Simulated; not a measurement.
**CuN3 (built on the sites of a database entry of Sb3Au): following an unstable mode**

Aim: this structure of CuN3 (built on the sites of a database entry of Sb3Au) is to be tested for unstable modes, and one is followed downhill.

Calculated with an electronic-structure code; DFT LDA, scalar-relativistic, plane waves, PAW.

The structure was built from a prototype and need not be the compound's stable phase.

### 1. The starting structure

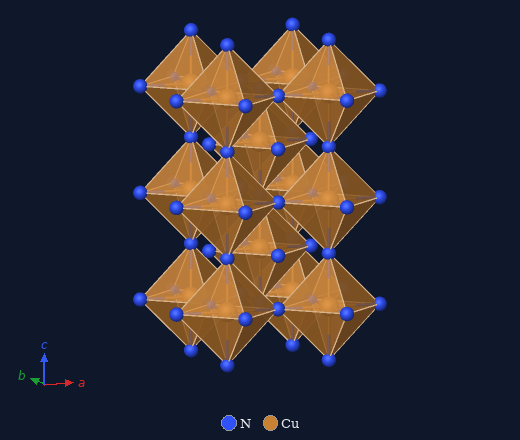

The starting structure, seen slightly off an axis (nitrogen blue, copper orange). 1×1×2 cells are drawn. This picture shows the conventional cell, with its axes. Some periodic images of atoms are drawn too.

As a file:

```
N Cu
1.0
    -1.94902    1.94902    1.94902
     1.94902   -1.94902    1.94902
     1.94902    1.94902   -1.94902
N Cu
3 1
Cartesian
  1.9490 0.0000 0.0000
  0.0000 1.9490 0.0000
  0.0000 0.0000 1.9490
  0.0000 0.0000 0.0000
```

### 2. The dispersion

The cell comes from relaxations at this level that are not shown. Stability and thermal properties need the whole zone. Linear response on a 4×4×4 q mesh gives force constants as far as a supercell of that size would.

input.yaml reads:

```yaml
crystal:
  lattice:
    - [-1.9490171051, 1.9490171051, 1.9490171051]
    - [1.9490171051, -1.9490171051, 1.9490171051]
    - [1.9490171051, 1.9490171051, -1.9490171051]
  atoms:
    - { symbol: "N", position: [0.0, 0.5, 0.5] }
    - { symbol: "N", position: [0.5, 0.0, 0.5] }
    - { symbol: "N", position: [0.5, 0.5, 0.0] }
    - { symbol: Cu, position: [0.0, 0.0, 0.0] }
kpoints:
  mp_grid: { grid: [16, 16, 16] }
hamiltonian:
  xc: lda
scf:
  occupations: { method: methfessel_paxton, width: 0.2 }
output:
  eigenvalues: true
phonons:
  method: dfpt
  qmesh: [4, 4, 4]
  temperatures: { t_max: 1000, t_step: 50 }
  qpath:
    path:
      - [[0.0, 0.0, 0.0], [0.5, -0.5, 0.5], [0.0, 0.0, 0.5], [0.0, 0.0, 0.0], [0.25, 0.25, 0.25], [0.5, -0.5, 0.5]]
      - [[0.25, 0.25, 0.25], [0.0, 0.0, 0.5]]
    npoints: 10
```

Run with:

```console
$ dft run input.yaml --threads 8 --pin off --max-ram 14336MiB --backend cpu --events-out ev --progress --plain --runs-dir out
```

Numbers of over 12 decimals in the logs are rounded to 6 here.

Log:

```text
Engine: dft, x86_64-unknown-linux-gnu
Pseudopotentials: kind: paw
Pseudopotential: N, paw, valence charge 5, recommended cutoff 420 eV (normal), N.paw
Pseudopotential: Cu, paw, valence charge 19, recommended cutoff 420 eV (normal), Cu.paw
Functional definition: SPW92
  exchange = slater_x
  correlation = pw_c
Crystal: 4 atoms, lattice volume = 29.615 Å³
Basis set: ecut = 420 eV, 603 PW (Γ), exchange–correlation on 48×48×48 points (8 copies of the dense FFT grid, shifted against one another)
Bands: 21, of which v1, the nominal top of the filled ones, is band 17 counted from 1 (16 counted from 0)
Symmetry: 48 space group operations
k-points: 145 of 4096
Non-local potential: N, projectors of the file, l = 0: 2, l = 1: 2, l = 2: 1
Non-local potential: Cu, projectors of the file, l = 0: 3, l = 1: 2, l = 2: 3, l = 3: 1
PAW form: soft (Blöchl's): semilocal exchange-correlation on the pseudo side does not see the compensation charge
PAW frozen core: N, regenerated for the run's functional, and the local potential with it (the file was generated under x = pbe(κ = 0.804, μ = 0.219515), c = pbe(β = 0.066725))
PAW frozen core: Cu, regenerated for the run's functional, and the local potential with it (the file was generated under x = pbe(κ = 0.804, μ = 0.219515), c = pbe(β = 0.066725))
PAW one-centre angular grid: N, 110 points (default); XC on 64 Gauss nodes
PAW one-centre angular grid: Cu, 590 points (default); XC on 64 Gauss nodes
Initial density: superposition of atomic densities (neutral atoms: chi_scale 0, normalization atom), corrected by the library's trained network
Initial wavefunctions: pseudopotential atomic-orbital guess
Functional: x = slater, c = lda
SCF iter   1: F=—  HF=-7669.380858 eV  |F-HF|=—  |Δ(HF+E_count)|=         —  Δρ=2.99e-2  dr2=1.19e-1  ethr=1.77e-3  ⟨swp⟩=4.4  Hψ=11130  notcnv=0
preconditioner: auto → Kerker (q_TF=auto, 2.792 Å⁻¹)  [metal: Δε(μ)=0.018 eV  Ē_g=9.227 eV  σ=0.200 eV  W_gap=0.08  n_scr=12 (ndim 8)  ℏωp=34.8 eV  f_vac=0.000  D(μ)=1.60/eV (n_scr^D=12)]
SCF iter   2: F=—  HF=-7669.353854 eV  |F-HF|=—  |Δ(HF+E_count)|=   2.70e-2  S|Δr|=    0.00e0  Δρ=8.20e-3  dr2=9.99e-3  ethr=3.51e-4  ⟨swp⟩=2.2  Hψ=5831  notcnv=0  defer=2
SCF iter   3: F=—  HF=-7669.351547 eV  |F-HF|=—  |Δ(HF+E_count)|=   2.31e-3  S|Δr|=    0.00e0  Δρ=4.84e-3  dr2=3.41e-3  ethr=2.94e-5  ⟨swp⟩=1.0  Hψ=3043  notcnv=0  defer=2
SCF iter   4: F=—  HF=-7669.350390 eV  |F-HF|=—  |Δ(HF+E_count)|=   1.16e-3  S|Δr|=    0.00e0  Δρ=5.92e-4  dr2=5.94e-5  ethr=1.00e-5  ⟨swp⟩=2.2  Hψ=4672  notcnv=0  defer=2
SCF iter   5: F=—  HF=-7669.350443 eV  |F-HF|=—  |Δ(HF+E_count)|=   5.31e-5  S|Δr|=    0.00e0  Δρ=2.91e-4  dr2=1.65e-5  ethr=1.75e-7  ⟨swp⟩=2.2  Hψ=4772  notcnv=0  defer=2
SCF iter   6: F=—  HF=-7669.350438 eV  |F-HF|=—  |Δ(HF+E_count)|=   4.61e-6  S|Δr|=    0.00e0  Δρ=7.24e-5  dr2=8.50e-7  ethr=4.84e-8  ⟨swp⟩=2.3  Hψ=5001  notcnv=0  defer=2
SCF iter   7: F=—  HF=-7669.350441 eV  |F-HF|=—  |Δ(HF+E_count)|=   2.39e-6  S|Δr|=    0.00e0  Δρ=1.00e-5  dr2=2.25e-8  ethr=2.50e-9  ⟨swp⟩=2.0  Hψ=5293  notcnv=0  defer=2
SCF iter   8: F=—  HF=-7669.350441 eV  |F-HF|=—  |Δ(HF+E_count)|=  2.79e-10  S|Δr|=    0.00e0  Δρ=1.87e-6  dr2=4.32e-10  ethr=6.63e-11  ⟨swp⟩=2.6  Hψ=5586  notcnv=0  defer=2
SCF iter   9: F=-7669.350441 eV  HF=-7669.350441 eV  |F-HF|=0.00e0  |Δ(HF+E_count)|=  6.00e-11  S|Δr|=    0.00e0  Δρ=2.23e-7  dr2=5.98e-12  ethr=1.00e-12  ⟨swp⟩=4.2  Hψ=15099  notcnv=0
SCF 1 converged in 9 iterations: F = -7669.350441 eV  dr2 = 5.98e-12
  greatest PAW one-centre occupation: 1.000 electrons in one spin orbital (limit 2), on the Cu atom at site 3 (counted from 0), in its partial waves of l = 0
Initial density: read from a saved state, or passed on in memory by an earlier SCF of this step, an earlier step, the calling program or the single point that the run made first
iter 1 solved again at ethr=2.48e-8 eV; its pass at ethr=3.10e-3 eV (dr2=8.42e-6 eV) is discarded
SCF iter   1: F=—  HF=-7669.350441 eV  |F-HF|=—  |Δ(HF+E_count)|=         —  Δρ=4.80e-7  dr2=4.08e-11  ethr=2.48e-8  ⟨swp⟩=3.0  Hψ=20304  notcnv=0
eigensolver tolerance schedule: the retry pair's looser diagonalisation over-reported the residual by 206281.00 of it (diagonalisation noise at an unbounded share of the residual, at the tolerance the schedule requests for it); recorded, not acted on — ethr = c·dr2/N_el stays at c = 1.0e-1
preconditioner: auto → Kerker (q_TF=auto, 2.792 Å⁻¹)  [metal: Δε(μ)=0.012 eV  Ē_g=9.229 eV  σ=0.200 eV  W_gap=0.05  n_scr=12 (ndim 8)  ℏωp=34.8 eV  f_vac=0.000  D(μ)=1.45/eV (n_scr^D=12)]
SCF iter   2: F=—  HF=-7669.350441 eV  |F-HF|=—  |Δ(HF+E_count)|=   9.66e-8  S|Δr|=    0.00e0  Δρ=2.95e-7  dr2=1.47e-11  ethr=1.00e-12  ⟨swp⟩=3.0  Hψ=7050  notcnv=0
SCF iter   3: F=-7669.350441 eV  HF=-7669.350441 eV  |F-HF|=5.46e-12  |Δ(HF+E_count)|=  5.46e-12  S|Δr|=    0.00e0  Δρ=2.11e-7  dr2=7.85e-12  ethr=1.00e-12  ⟨swp⟩=2.5  Hψ=6918  notcnv=0
SCF 2 converged in 3 iterations: F = -7669.350441 eV  dr2 = 7.85e-12
phonons: the bands overlap, so this run is a metal and interpolates without the dipole-dipole term. If the crystal is really an insulator or semiconductor, its LO-TO splitting is missing
NSCF: frozen V_eff on 145 k-points
NSCF: frozen V_eff on 621 k-points
DFPT response loops at q = (0, 0, 0) (fractional): preconditioner auto → Kerker (q_TF=auto, 2.792 Å⁻¹) (partly filled bands, converged f_vac=0.000); β = 1.00, the filter's whole step (`scf.mixing.beta` (0.50) is not read by the response loops under this deck's `scf.mixing.preconditioner`; to damp them name `kerker` or `kerker_dos`, under which they read `scf.mixing.beta`, and type it under 1.00, their step now; both keys bind the ground state too); Broyden in place of MSR1
NSCF: frozen V_eff on 4352 k-points
DFPT response loops at q = (0, 0, 0.25) (fractional): mixed as the last ones told, above
NSCF: frozen V_eff on 2196 k-points
DFPT response loops at q = (0, 0, -0.5) (fractional): mixed as the last ones told, above
NSCF: frozen V_eff on 8192 k-points
DFPT response loops at q = (0, 0.25, 0.25) (fractional): mixed as the last ones told, above
NSCF: frozen V_eff on 2096 k-points
DFPT response loops at q = (0.25, 0.25, 0.25) (fractional): mixed as the last ones told, above
NSCF: frozen V_eff on 2320 k-points
DFPT response loops at q = (0.25, 0.25, -0.25) (fractional): mixed as the last ones told, above
NSCF: frozen V_eff on 4352 k-points
DFPT response loops at q = (0.25, -0.5, -0.5) (fractional): mixed as the last ones told, above
NSCF: frozen V_eff on 1242 k-points
DFPT response loops at q = (-0.5, -0.5, -0.5) (fractional): mixed as the last ones told, above
SCF converged after 9 iterations
Stability not checked: this state was not tested for a lower state beside it, because cold or Methfessel-Paxton smearing, or corrected tetrahedra, fill the levels in a way that the test cannot read (fill_not_monotonic; see scf.lower_state_search)
Free energy (F): -7669.350441 eV
Harris-Foulkes:  -7669.350441 eV  (|F-HF|=0.00e0)
Internal energy: -7669.352374 eV  (E = F + TS)
E sigma→0 (E₀):  -7669.350924 eV
Entropy (-TS):   0.001933 eV (0.483 meV/atom)
Fermi energy:    13.532853 eV
--- Per-component energies (eV) ---
  E_band       = -361.905468
  E_kinetic    = 671.675867
  E_local      = -4945.697957  (includes V_loc(G=0)·N_el)
  E_nonlocal   = 529.215317
  E_hartree    = 2105.297302
  E_xc         = -265.432884
  E_vxc        = -340.739078  (∫ρ·V_xc dr)
  E_paw        = -1932.138036  (= ΣΔE_a)
  E_vpaw       = -486.954915  (= ΣTr[D̂ρ^β])
  E_aug_tail   = 0.000605  (compensation charges beyond the density's cutoff)
  E_ewald      = -3832.962380
  E_core_change = 0.689792  (= ΣΔE_core)
  E_smearing   = 0.001933  (= −TS)
  E_closure    = 0.000000  (closes the sum)
  Σ components = -7669.350441   (vs F -7669.350441, Δ=0.00e0)
--- Band table (eV; the first three rows and the last of 145) ---
  k-point 0: bands = [... 13 lower, 10.4793, 10.4793, 10.4793, 10.8527, 10.8527, 18.4344, 18.4344, 18.4344]
  k-point 1: bands = [... 13 lower, 9.9060, 10.1071, 10.4674, 11.1187, 11.4823, 18.3097, 18.3200, 18.4380]
  k-point 2: bands = [... 13 lower, 9.7181, 9.7990, 10.4292, 11.4045, 12.3033, 17.9456, 17.9901, 18.4475]
  k-point 144: bands = [... 13 lower, 10.6203, 10.6203, 12.2639, 12.2639, 12.2639, 18.7322, 18.7322, 18.7322]
--- Phonons (Γ-DFPT): 3 representative perturbations + reference (Σ response iterations 9) ---
  ASR residual: 7.989e-5 → 0.000e0 eV/Å²; symmetrization residual: 1.274e-6 eV/Å²
  ASR residual per site (eV/Å²): 5.57e-5 5.57e-5 5.57e-5 7.99e-5
  Γ frequencies (cm⁻¹): -1166.60 -1166.60 -1166.60 0.00 0.00 0.00 398.99 398.99 398.99 635.88 635.88 635.88
--- Phonons (arbitrary-q DFPT): 8 irreducible q on the 4×4×4 mesh ---
  q = [0.0000, 0.0000, 0.0000] (star 1, of the zone-centre solve; hermiticity 6.62e-8, symmetrization 5.05e-14): -1166.60 -1166.60 -1166.60 -0.00 0.00 0.00 398.99 398.99 398.99 635.88 635.88 635.88
  q = [0.0000, 0.0000, 0.2500] (star 12, 7 solved perturbations in 13200 linear systems a pass and spin channel, the states on 2176 of 4096 k-point pairs; hermiticity 1.34e-7, symmetrization 1.59e-13): -1100.62 -514.07 -507.66 141.39 143.90 238.16 375.75 378.46 384.35 514.14 601.71 634.20
  q = [0.0000, 0.0000, -0.5000] (star 6, 7 solved perturbations in 6732 linear systems a pass and spin channel, the states on 1098 of 4096 k-point pairs; hermiticity 1.03e-7, symmetrization 4.61e-9): -1071.47 167.79 195.83 233.81 243.47 306.16 337.23 345.14 366.31 416.29 556.87 632.29
  q = [0.0000, 0.2500, 0.2500] (star 24, 7 solved perturbations in 24832 linear systems a pass and spin channel, the states on 4096 of 4096 k-point pairs; hermiticity 7.69e-8, symmetrization 6.63e-14): -519.83 -515.15 183.33 193.53 263.55 283.33 325.06 374.42 378.12 439.10 512.09 639.51
  q = [0.2500, 0.2500, 0.2500] (star 2, 3 solved perturbations in 2226 linear systems a pass and spin channel, the states on 1048 of 4096 k-point pairs; hermiticity 1.50e-8, symmetrization 4.81e-13): 200.42 200.42 200.42 207.12 207.12 207.12 396.94 396.94 396.94 402.43 402.43 634.13
  q = [0.2500, 0.2500, -0.2500] (star 6, 7 solved perturbations in 7096 linear systems a pass and spin channel, the states on 1160 of 4096 k-point pairs; hermiticity 1.12e-7, symmetrization 8.88e-14): -1114.59 -1114.59 180.02 180.02 260.54 262.60 306.31 360.02 360.02 469.46 630.55 630.55
  q = [0.2500, -0.5000, -0.5000] (star 12, 7 solved perturbations in 13200 linear systems a pass and spin channel, the states on 2176 of 4096 k-point pairs; hermiticity 1.54e-7, symmetrization 7.66e-8): -1082.73 -519.88 -507.42 224.85 239.97 240.25 329.24 334.35 361.98 508.45 586.64 629.99
  q = [-0.5000, -0.5000, -0.5000] (star 1, 3 solved perturbations in 1319 linear systems a pass and spin channel, the states on 621 of 4096 k-point pairs; hermiticity 9.14e-8, symmetrization 9.04e-9): -1080.51 -1080.51 -1080.51 214.99 214.99 214.99 335.16 335.16 335.16 629.65 629.65 629.65
  sum rule: each row above includes the acoustic sum rule's correction from the zone centre's row sums; it moved no ω² by more than (1.04 cm⁻¹)²
  mesh force constants: q→R imaginary residual 3.06e-18; ASR residual 7.989e-5 → 0.000e0 eV/Å²; symmetrization residual 2.132e-14 eV/Å²
  interpolated dispersion: 62 rows × 12 modes
  density of states and harmonic sums: on the 24×24×24 q-mesh, interpolated from the force constants of a 4×4×4 supercell (no non-analytic term)
  largest difference from the sums on the solved wave vectors: F 4.51e-2 eV, S 6.64e-5 and C_V 2.13e-5 eV/K
  zero-point energy: 0.221642 eV/cell   skipped modes (ω ≤ 0): 863, of them read as no rigid motion or as one in doubt: 860 (2.049e0 modes/cell left out, lowest -1166.60 cm⁻¹)   left out of the sums: 1.71e-1 of the cell's modes: C_V's classical limit lies that fraction below 3 k_B per atom; for a crystal, a wire or a layer, F and S can be off by more, and a phonons.interpolated_qmesh denser along its periods is the remedy for the sampling
```

The job ended after 12 min (8 threads of Intel Xeon Platinum 8259CL at 2.50GHz (Skylake/Cascade Lake), shared host; peak memory 6.7 GiB; 84 min of CPU time).

The column dr2 measures how far the density is from self-consistency, as an energy; F and HF (Harris–Foulkes) agree once it is small.

This step gave:

| Quantity | Value |
| --- | --- |
| volume per atom | 7.404 Å³ |
| gap on the k-mesh | 0 eV |
| sum-rule residual before enforcement | 7.99e-5 eV/Å² |
| lowest frequency on the path | -1167 cm⁻¹ |
| point group | m-3m |
| highest frequency on the path or at a solved wavevector | 645.4 cm⁻¹ |
| highest optical mode at the zone centre (no LO-TO term) | 635.9 cm⁻¹ |
| lowest optical zone-centre mode | -1167 cm⁻¹ |
| lowest mode on the q mesh (acoustic modes at Γ apart) | -1167 cm⁻¹ |

Frequencies (cm⁻¹) solved at each irreducible wavevector; negative means imaginary. Frequencies by wavevector, by row:

```csv
q in reciprocal lattice units,star,mode 1,mode 2,mode 3,mode 4,mode 10,mode 11,mode 12
0 0 0,1,-1167,-1167,-1167,0,635.9,635.9,635.9
0 0 0.25,12,-1101,-514.1,-507.7,141.4,514.1,601.7,634.2
0 0 -0.5,6,-1072,167.8,195.8,233.8,416.3,556.9,632.3
0 0.25 0.25,24,-519.8,-515.1,183.3,193.5,439.1,512.1,639.5
0.25 0.25 0.25,2,200.4,200.4,200.4,207.1,402.4,402.4,634.1
0.25 0.25 -0.25,6,-1115,-1115,180,180,469.5,630.5,630.5
0.25 -0.5 -0.5,12,-1083,-519.9,-507.4,224.8,508.4,586.6,630
-0.5 -0.5 -0.5,1,-1080,-1080,-1080,215,629.6,629.6,629.6
```

Interpolated from a 4×4×4 q mesh. Phonon branches along the path, in cm⁻¹:

```csv
point,branch 1,branch 2,branch 3,branch 4,branch 9,branch 10,branch 11,branch 12
Γ,-1167,-1167,-1167,0,399,636,636,636
H,-1080,-1080,-1080,215,335,630,630,630
N,-1072,168,196,234,366,416,557,632
Γ,-1167,-1167,-1167,0,399,636,636,636
P,200,200,200,207,397,402,402,634
H,-1080,-1080,-1080,215,335,630,630,630
jump to P,200,200,200,207,397,402,402,634
N,-1072,168,196,234,366,416,557,632
```

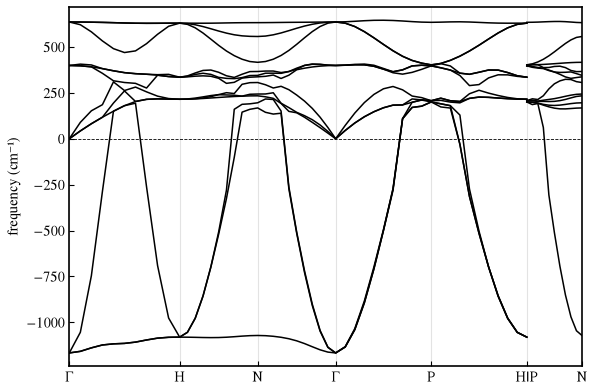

Phonon branches along the path.

Symmetry leaves 8 wavevectors to solve. The lowest mode among them, the acoustic zeros apart, lies at Γ and is imaginary, 1166.6i cm⁻¹, so the energy falls along it.

### 3. The mode frozen in, largest atomic shift 0 Å

The mode followed lies at q = (0.25, 0.25, -0.25) with frequency 1114.6i cm⁻¹ and is 2-fold degenerate, one of the unstable modes though not the softest. At small amplitude the distorted cell has space group no. 51 by a symmetry search on the positions. The undistorted cell that holds it gives the zero of energy on the same k mesh.

System of this step: CuN3 (built on the sites of a database entry of Sb3Au). It takes space group Im-3m (No. 229, cubic). Conventional cell: a = 3.898 Å, b = 3.898 Å, c = 3.898 Å, α = 90.00°, β = 90.00°, γ = 90.00°. Nearest to N lie 2 Cu at 1.95 Å and 4 N at 1.95 Å. Nearest to N lie 4 N at 1.95 Å and 2 Cu at 1.95 Å. Cu has 6 N at 1.95 Å nearest. Farther neighbours and most contacts between anions are not listed.

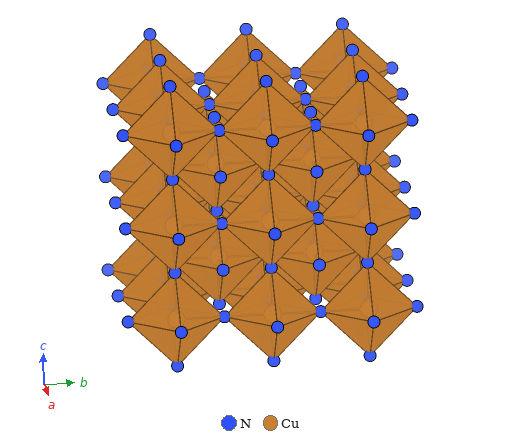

The cell of this step (nitrogen blue, copper orange). 2×2×1 cells are drawn. Some periodic images of atoms are drawn too.

input.yaml reads:

```yaml
crystal:
  lattice:
    - [0.0, -3.8980342103, 0.0]
    - [-3.8980342103, 0.0, 0.0]
    - [0.0, 0.0, -7.7960684205]
  atoms:
    - { symbol: "N", position: [0.0, 0.5, 0.5] }
    - { symbol: "N", position: [0.0, 0.5, 0.0] }
    - { symbol: "N", position: [0.5, 0.0, 0.25] }
    - { symbol: "N", position: [0.5, 0.0, 0.75] }
    - { symbol: "N", position: [0.0, 0.5, 0.75] }
    - { symbol: "N", position: [0.0, 0.5, 0.25] }
    - { symbol: "N", position: [0.5, 0.0, 0.5] }
    - { symbol: "N", position: [0.5, 0.0, 0.0] }
    - { symbol: "N", position: [0.5, 0.5, 0.5] }
    - { symbol: "N", position: [0.5, 0.5, 0.0] }
    - { symbol: "N", position: [1.0, 1.0, 0.25] }
    - { symbol: "N", position: [1.0, 1.0, 0.75] }
    - { symbol: Cu, position: [0.5, 0.5, 0.75] }
    - { symbol: Cu, position: [0.5, 0.5, 0.25] }
    - { symbol: Cu, position: [1.0, 1.0, 0.5] }
    - { symbol: Cu, position: [1.0, 1.0, 1.0] }
kpoints:
  mp_grid: { grid: [10, 10, 6] }
hamiltonian:
  xc: lda
scf:
  occupations: { method: methfessel_paxton, width: 0.2 }
output:
  forces: true
  stress: true
  eigenvalues: true
```

Log:

```text
[...]
Crystal: 16 atoms, lattice volume = 118.459 Å³
Basis set: ecut = 420 eV, 2355 PW (Γ)
Bands: 84, of which v1, the nominal top of the filled ones, is band 68 counted from 1 (67 counted from 0)
Symmetry: 64 space group operations
[...]
k-points: 84 of 600
[...]
k-point 0: bands = [... 64 lower, 11.0053, 12.2649, 12.2666, 12.2666, 12.8887, 12.8887, 13.5036, 13.5036, ... 12 higher]
  k-point 1: bands = [... 64 lower, 11.4814, 11.7124, 12.2232, 12.2232, 12.4290, 12.6110, 13.2919, 13.4446, ... 12 higher]
  k-point 2: bands = [... 64 lower, 11.6362, 11.6716, 12.0959, 12.0959, 12.1646, 12.7613, 13.0787, 13.3125, ... 12 higher]
  k-point 83: bands = [... 64 lower, 13.5913, 13.5913, 13.5913, 13.5913, 14.0363, 14.0363, 14.0363, 14.0363, ... 12 higher]
[key lines of the parts left out:]
SCF converged after 8 iterations
Free energy (F): -30677.308640 eV
Fermi energy:    13.525765 eV
P = ⅓ Tr σ = -0.1643 GPa (-1.643 kbar)
```

Elapsed: 7.6 s, on 8 threads; peak memory 1.2 GiB; 54 s of CPU time.

This step gave:

| Quantity | Value |
| --- | --- |
| pressure | -0.1643 GPa |
| energy from the undistorted cell | 0 meV/atom |

The run ends at a pressure of -0.16 GPa.

(Continued in part 2 of 3.)

[Logs are printed without paths, hosts, clocks, repeated set-up lines and the standing remarks that a program may print on its own settings, such as how far it seeks lower states.]

[Hosts, paths, dates, database ids (printed as entryN), source tags and the programs' standing remarks are cut or masked in the printed files.]
